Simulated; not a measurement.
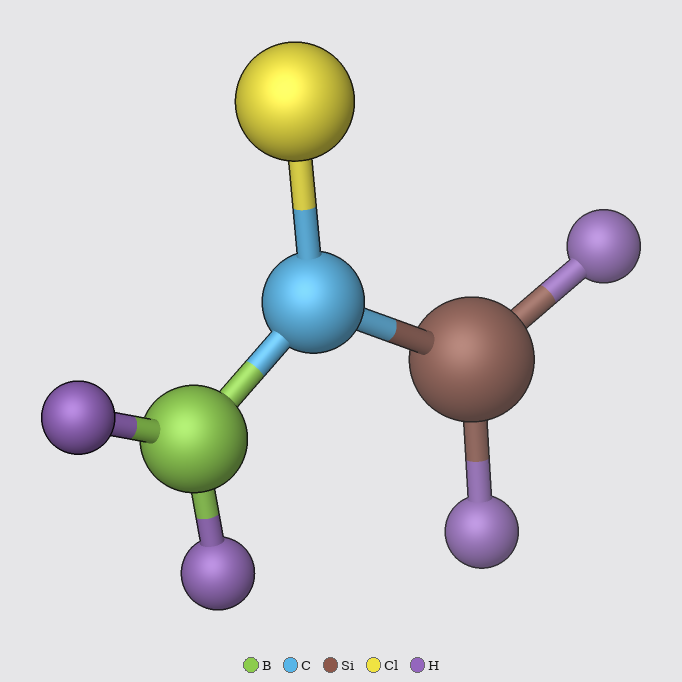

(Drawn from a calculation with the program.)

The picture shows a molecular structure as a ball-and-stick model.

Give the formula.

CH₄BClSi, 8 atoms: 1 carbon, 4 hydrogen, 1 boron, 1 chlorine and 1 silicon.

What is the point group of this geometry?

Cs.

Timing: the PBE0-D4/def2-TZVP relaxation behind this (8 atoms in its input) took 42 s on 2 threads of Arm Neoverse V1. The host was shared, so the time is rough. The program was a development build.
